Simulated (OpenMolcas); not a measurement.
**Single-point calculation of C$_{2}$HClFIn**

The run: single-point calculation of C$_{2}$HClFIn. Method and program: CASSCF/def2-SVP (OpenMolcas 26.06).

A bond length was changed on purpose from its optimised value.

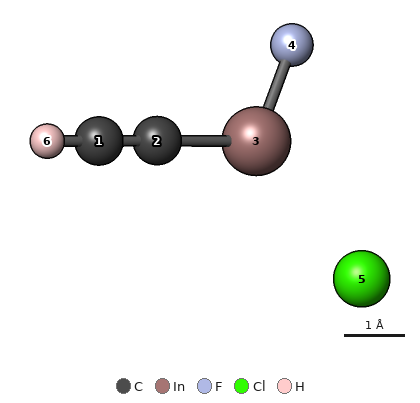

Fig. 1: The input geometry (ball-and-stick view, seen at a tilt; atoms are numbered from 1 in the order of the input). Sticks mark near contacts.

The input:
```
>>> EXPORT MOLCAS_PRINT=2

&GATEWAY
  BasLib=$CurrDir
  Coord=geom.xyz
  Basis=def2-SVP
  Group=NoSym

&SEWARD

&RASSCF
  FileOrb=$CurrDir/step1.ScfOrb
  Spin=1
  Nactel=6 0 0
  Inactive=27
  Ras2=6
  OrbListing=Nothing
```

File geom.xyz:
```
6

C      1.119318    -0.045235     2.269623
C      0.469918    -0.265435     1.277523
In    -0.624782    -0.621235    -0.415877
F     -1.742582    -2.192135    -0.554877
Cl    -0.759200     1.049500    -2.880900
H      1.692518     0.146865     3.148723
```

Hardware: 1 thread of Arm Neoverse V2, 112 GiB of memory available, shared host.

Run as:
```bash
export MOLCAS_MEM=1860
pymolcas step2.input > step2.log
```

Log:
```
--- Start Module: gateway ---

                                              &GATEWAY

                       available to each process: 1.9 GB of memory, 1 thread

 Basis Set     1 Label: C.DEF2-SVP
 Basis set is read from library:.
 basistype.tbl is not found

 Basis Set     2 Label: IN.DEF2-SVP
 Basis set is read from library:.
 basistype.tbl is not found

 Basis Set     3 Label: F.DEF2-SVP
 Basis set is read from library:.
 basistype.tbl is not found

 Basis Set     4 Label: CL.DEF2-SVP
 Basis set is read from library:.
 basistype.tbl is not found

 Basis Set     5 Label: H.DEF2-SVP
 Basis set is read from library:.
 basistype.tbl is not found

++    Symmetry information:
      ---------------------

                    Character Table for C1

                             E
                    a        1  x, y, xy, Rz, z, xz, Ry, yz, Rx, I
--

++    Basis set information:
      ----------------------

      Basis set label: C.DEF2-SVP.........

      Electronic valence basis set:
      ------------------
      Associated Effective Charge   6.000000 au
      Associated Actual Charge      6.000000 au
      Nuclear Model: Point charge

      Shell  nPrim  nBasis  Cartesian Spherical Contaminant
         s       7       3        X
         p       4       2        X
         d       1       1                 X

      Basis set label: IN.DEF2-SVP....ECP.....

      Electronic valence basis set:
      ------------------
      Associated Effective Charge  21.000000 au
      Associated Actual Charge     49.000000 au
      Nuclear Model: Point charge

      Shell  nPrim  nBasis  Cartesian Spherical Contaminant
         s      10       4        X
         p       7       4        X
         d       6       2                 X

      Pseudo Potential specification:
      =======================================

      Number of Core Electrons:  28

      Potential  nTerms
           H       2
         s-H       4
         p-H       6
         d-H       6

      Effective Core Potential specification:
      =======================================

      Basis set label: F.DEF2-SVP.........

      Electronic valence basis set:
      ------------------
      Associated Effective Charge   9.000000 au
      Associated Actual Charge      9.000000 au
      Nuclear Model: Point charge

      Shell  nPrim  nBasis  Cartesian Spherical Contaminant
         s       7       3        X
         p       4       2        X
         d       1       1                 X

      Basis set label: CL.DEF2-SVP.........

      Electronic valence basis set:
      ------------------
      Associated Effective Charge  17.000000 au
      Associated Actual Charge     17.000000 au
      Nuclear Model: Point charge

      Shell  nPrim  nBasis  Cartesian Spherical Contaminant
         s      10       4        X
         p       7       3        X
         d       1       1                 X

      Basis set label: H.DEF2-SVP.........

      Electronic valence basis set:
      ------------------
      Associated Effective Charge   1.000000 au
      Associated Actual Charge      1.000000 au
      Nuclear Model: Point charge

      Shell  nPrim  nBasis  Cartesian Spherical Contaminant
         s       4       2        X
         p       1       1        X
--

++    Molecular structure info:
      -------------------------

                    ************************************************
                    **** Cartesian Coordinates / bohr, angstrom ****
                    ************************************************

     Center  Label                x              y              z                     x              y              z
        1      C1               2.115204      -0.085482       4.288966              1.119318      -0.045235       2.269623
        2      C2               0.888016      -0.501599       2.414169              0.469918      -0.265435       1.277523
        3      IN3             -1.180667      -1.173964      -0.785894             -0.624782      -0.621235      -0.415877
        4      F4              -3.293003      -4.142535      -1.048566             -1.742582      -2.192135      -0.554877
        5      CL5             -1.434680       1.983268      -5.444112             -0.759200       1.049500      -2.880900
        6      H6               3.198395       0.277535       5.950224              1.692518       0.146865       3.148723

                    ***************************************
                    *    InterNuclear Distances / bohr    *
                    ***************************************

               1 C1            2 C2            3 IN3           4 F4            5 CL5           6 H6
    1 C1       0.000000
    2 C2       2.279037        0.000000
    3 IN3      6.148314        3.869357        0.000000
    4 F4       8.613804        6.536655        3.652858        0.000000
    5 CL5     10.564763        8.562830        5.633084        7.765285        0.000000
    6 H6       2.016150        4.295182        8.164455       10.519426       12.417963        0.000000

                    *******************************************
                    *    InterNuclear Distances / angstrom    *
                    *******************************************

               1 C1            2 C2            3 IN3           4 F4            5 CL5           6 H6
    1 C1       0.000000
    2 C2       1.206014        0.000000
    3 IN3      3.253547        2.047575        0.000000
    4 F4       4.558229        3.459049        1.933009        0.000000
    5 CL5      5.590632        4.531254        2.980900        4.109212        0.000000
    6 H6       1.066901        2.272913        4.320443        5.566640        6.571303        0.000000

                    **************************************
                    *    Valence Bond Angles / degree    *
                    **************************************
                          Atom centers                 Phi
                      2 C2       1 C1       6 H6       179.82
--

            Nuclear Potential Energy            248.93844682 au

--- Stop Module: gateway /rc=_RC_ALL_IS_WELL_ ---

--- Start Module: seward ---

                                              &SEWARD

                       available to each process: 1.9 GB of memory, 1 thread

               SEWARD will generate:
                  Multipole Moment integrals up to order  2
                  Kinetic Energy integrals
                  Nuclear Attraction integrals (point charge)
                  One-Electron Hamiltonian integrals modified with ECP contributions
                  Velocity integrals
                  Pseudo Potential integrals
                  Orbital angular momentum around ( -1.0787  -0.7789  -1.1046 )
                  Velocity quadrupole around ( -1.0787  -0.7789  -1.1046 )
                  Two-Electron Repulsion integrals

                   Integrals are discarded if absolute value <: 1.00E-14
                   Integral cutoff threshold is set to       <: 1.00E-16

            Nuclear Potential Energy            248.93844682 au

      Basis set specifications :
      Symmetry species         a
      Basis functions           91

--- Stop Module: seward /rc=_RC_ALL_IS_WELL_ ---
--- Module seward spent 1 second ---

--- Start Module: rasscf ---

                                              &RASSCF

                       available to each process: 1.9 GB of memory, 1 thread

      Header of the ONEINT file:
      --------------------------

      OrdInt status: non-squared

      Cartesian coordinates in angstrom:
      -----------------------------------------------------
      No.  Label        X            Y            Z
      -----------------------------------------------------
       1   C1         1.11931800  -0.04523500   2.26962300
       2   C2         0.46991800  -0.26543500   1.27752300
       3   IN3       -0.62478200  -0.62123500  -0.41587700
       4   F4        -1.74258200  -2.19213500  -0.55487700
       5   CL5       -0.75920000   1.04950000  -2.88090000
       6   H6         1.69251800   0.14686500   3.14872300
      -----------------------------------------------------
      Nuclear repulsion energy =  248.93844682

++    Wave function specifications:
      -----------------------------

      Number of closed shell electrons          54
      Number of electrons in active shells       6
      Max number of holes in RAS1 space          0
      Max nr of electrons in RAS3 space          0
      Number of inactive orbitals               27
      Number of active orbitals                  6
      Number of secondary orbitals              58
      Spin quantum number                      0.0
      State symmetry                             1
--

++    Orbital specifications:
      -----------------------

      Symmetry species                           1
                                                 a
      Frozen orbitals                            0
      Inactive orbitals                         27
      Active orbitals                            6
      RAS1 orbitals                              0
      RAS2 orbitals                              6
      RAS3 orbitals                              0
      Secondary orbitals                        58
      Deleted orbitals                           0
      Number of basis functions                 91
--

++    CI expansion specifications:
      ----------------------------

      Number of CSFs                           175
      Number of spin combinations              210
      Number of determinants                   400
      Number of root(s) required                 1
      Root chosen for geometry opt.              1
      CI root used                               1

      highest root included in the CI            1
      max. size of the explicit Hamiltonian    175
--

++    Optimization specifications:
      ----------------------------

      RASSCF algorithm: Conventional
      Maximum number of macro iterations       200
      Maximum number of SX iterations          100
      Threshold for RASSCF energy            1.000E-08
      Threshold for max MO rotation          1.000E-01
      Threshold for max BLB element          1.000E-04
      Level shift parameter                  5.000E-01
      Make Quasi-Newton update
--

      The MO-coefficients are taken from the file:
      step1.ScfOrb
      Title: SCF orbitals

      Total molecular charge    0.00

      ************************************************************************************************************************
      *                                            Wave function control section                                             *
      ************************************************************************************************************************

                                         RASSCF iterations: Energy and convergence statistics
                                         ----------------------------------------------------

          iter iter root      energy       change     param      element    value   shift minimum  type update hh:mm:ss
 Nr of preliminary CI iterations:   1
 ###############################################################################
 ###    WARNING: Large orbital rotation.                                     ###
 ###############################################################################
      Molecular orbital  33 of symmetry 1 MO space 2  weight is    0.148311
        1   1   40    1  -824.14485298    0.00E+00   6.25E-01*  29  61 1  1.38E-02*  0.08   0.00    SX    NO    0:00:00
        2   1   27    1  -824.17043367   -2.56E-02*  2.11E-01*  28  64 1 -1.78E-02*  0.05   0.00    SX    NO    0:00:00
        3   1   14    1  -824.17601306   -5.58E-03*  1.36E-01*  28  64 1 -5.63E-03*  0.01   0.00    SX    NO    0:00:00
        4   1   11    1  -824.17753226   -1.52E-03*  6.75E-02   29  61 1 -2.24E-03*  0.00   0.00    SX    NO    0:00:00
        5   1   11    1  -824.17800032   -4.68E-04*  7.21E-02   29  61 1 -3.33E-03*  0.00   2.33    LS   YES    0:00:00
        6   1   11    1  -824.17822258   -2.22E-04*  4.43E-02   29  61 1 -4.55E-03*  0.00   1.28    QN   YES    0:00:00
        7   1   10    1  -824.17848434   -2.62E-04* -9.88E-02   29  61 1 -2.68E-03*  0.00   2.15    QN   YES    0:00:00
        8   1   11    1  -824.17902334   -5.39E-04* -2.39E-01*  27  35 1 -2.96E-03*  0.00   2.50    QN   YES    0:00:00
        9   1   12    1  -824.18015795   -1.13E-03*  1.43E-01*  29  61 1  1.11E-02*  0.00   1.26    QN   YES    0:00:00
       10   1   12    1  -824.18054899   -3.91E-04* -5.97E-02   29  61 1  1.53E-02*  0.00   0.92    QN   YES    0:00:00
       11   1   12    1  -824.18120325   -6.54E-04* -7.09E-02   29  61 1  1.32E-02*  0.00   2.45    LS   YES    0:00:00
       12   1   11    1  -824.18157135   -3.68E-04*  3.03E-02   29  61 1  1.04E-02*  0.00   1.30    QN   YES    0:00:00
       13   1   11    1  -824.18182866   -2.57E-04* -2.60E-02   29  61 1  5.02E-03*  0.00   1.58    QN   YES    0:00:00
       14   1   10    1  -824.18191762   -8.90E-05* -1.46E-02   20  31 1 -1.02E-03*  0.00   1.20    QN   YES    0:00:00
       15   1   10    1  -824.18193447   -1.68E-05*  1.61E-02   29  61 1 -1.05E-03*  0.00   1.66    QN   YES    0:00:00
       16   1    9    1  -824.18194916   -1.47E-05* -1.66E-02   29  61 1 -1.19E-03*  0.00   1.65    QN   YES    0:00:00
       17   1    9    1  -824.18196091   -1.17E-05* -1.96E-02   20  31 1  8.04E-04*  0.00   1.96    QN   YES    0:00:00
       18   1    9    1  -824.18197248   -1.16E-05* -1.95E-02   29  58 1  5.52E-04*  0.00   1.78    QN   YES    0:00:00
       19   1    9    1  -824.18198119   -8.71E-06* -2.24E-02   29  61 1  4.52E-04*  0.00   1.89    QN   YES    0:00:00
       20   1    9    1  -824.18198898   -7.79E-06* -2.56E-02   29  61 1  6.28E-04*  0.00   1.93    QN   YES    0:00:00
       21   1    9    1  -824.18199619   -7.20E-06*  2.39E-02   29  58 1 -5.44E-04*  0.00   1.80    QN   YES    0:00:00
       22   1    9    1  -824.18200148   -5.30E-06*  1.21E-02   29  58 1 -4.48E-04*  0.00   1.54    QN   YES    0:00:00
       23   1    9    1  -824.18200401   -2.53E-06* -2.57E-03   30  64 1  1.73E-04*  0.00   1.37    QN   YES    0:00:00
       24   1    8    1  -824.18200482   -8.04E-07* -1.17E-03   24  68 1 -1.17E-04*  0.00   1.21    QN   YES    0:00:00
       25   1    7    1  -824.18200503   -2.07E-07* -7.15E-04   29  58 1  7.96E-05   0.00   1.25    QN   YES    0:00:00
       26   1    7    1  -824.18200510   -7.76E-08* -1.08E-03   29  58 1  4.83E-05   0.00   1.50    QN   YES    0:00:00
       27   1    6    1  -824.18200513   -2.43E-08* -3.82E-04   29  58 1  9.08E-06   0.00   1.18    QN   YES    0:00:00
       28   1    5    1  -824.18200513   -1.66E-09  -5.75E-05   28  52 1 -3.03E-06   0.00   1.17    QN   YES    0:00:00
      Convergence after 28 iterations
       29   1    5    1  -824.18200513   -1.20E-10  -5.75E-05   28  52 1 -1.27E-06   0.00   1.17    QN   YES    0:00:00

      ************************************************************************************************************************
                                                      Wave function printout:
                       occupation of active orbitals, and spin coupling of open shells (u,d: Spin up or down)
      ************************************************************************************************************************

      Note: transformation to natural orbitals
      has been made, which may change the order of the CSFs.

      printout of CI-coefficients larger than  0.05 for root  1
      energy=    -824.182005
      conf/sym  111111     Coeff  Weight
             1  222000  -0.98771 0.97557
            41  022200   0.09118 0.00831
            51  u2ud0d   0.05573 0.00311
            53  uu2dd0  -0.05605 0.00314

      Natural orbitals and occupation numbers for root  1
      sym 1:   1.970630   1.989935   1.990033   0.026963   0.011296   0.011142

      ************************************************************************************************************************
      *                                                    Final results                                                     *
      ************************************************************************************************************************

++    Final optimization conditions:
      ------------------------------

      Average CI energy                            -824.18200513
      RASSCF energy for state  1                   -824.18200513
      Super-CI energy                                -0.00000000
      RASSCF energy change                           -0.00000000
      Max change in MO coefficients               5.413E-05
      Max non-diagonal density matrix element    -5.753E-05
      Maximum BLB matrix element                 -1.269E-06
      (orbital pair  28,  52 in symmetry   1)
      Norm of electronic gradient            4.656E-06
--

      Final state energy(ies):
      ------------------------

::    RASSCF root number  1 Total energy:   -824.18200513
      Von Neumann Entropy (Root   1) =  0.20310

      Mulliken population analysis for root number:  1
      -----------------------------------------------

++    Molecular charges:
      ------------------

      Mulliken charges per centre
      ---------------------------

                C1      C2      IN3     F4      CL5     H6
      Total    6.2222  6.0780 19.8029  9.5779 17.4196  0.8995

      N-E     -0.2222 -0.0780  1.1971 -0.5779 -0.4196  0.1005

      Total electronic charge=   60.000000

      Total            charge=   -0.000000
--

      Expectation values of various properties for root number:  1
      -----------------------------------------------------------

++    Molecular properties:
      ---------------------

      Charge (e):
                      =   -0.0000
      Dipole Moment (debye):
      Origin of the operator (angstrom)=   -0.5708   -0.4122   -0.5845
                   X=  2.4620E+00               Y=  6.6092E-02               Z=  4.7739E+00           Total=  5.3718E+00
      Quadrupole Moment (debye*angstrom):
      Origin of the operator (angstrom)=   -0.5708   -0.4122   -0.5845
                  XX= -4.9660E+01              XY= -4.5103E+00              XZ=  2.6539E+00              YY= -6.0299E+01
                  YZ=  7.2909E+00              ZZ= -5.2356E+01
      In traceless form (debye*angstrom)
                  XX=  6.6678E+00              XY= -6.7654E+00              XZ=  3.9809E+00              YY= -9.2913E+00
                  YZ=  1.0936E+01              ZZ=  2.6235E+00
--

      Average orbitals are written to the RASORB file
      Natural orbitals for root   1 are written to the RASORB.1 file
      Spin density orbitals for root   1 are written to the SPDORB.1 file

--- Stop Module: rasscf /rc=_RC_ALL_IS_WELL_ ---
--- Module rasscf spent 10 seconds ---

.##################.
.# Happy landing! #.
.##################.

    Timing: Wall=12.57 User=10.42 System=2.15
```

Summary:

| quantity | value |
| --- | --- |
| outcome | converged |
| total energy | −824.182005 hartree |
| CASSCF energy | −824.182005 hartree |
| basis functions | 91 |
| wall time | 13 s |
| peak memory | 0.5 GiB |

Notes:

Further notes kept with the run: an active orbital turned away from the chosen space.
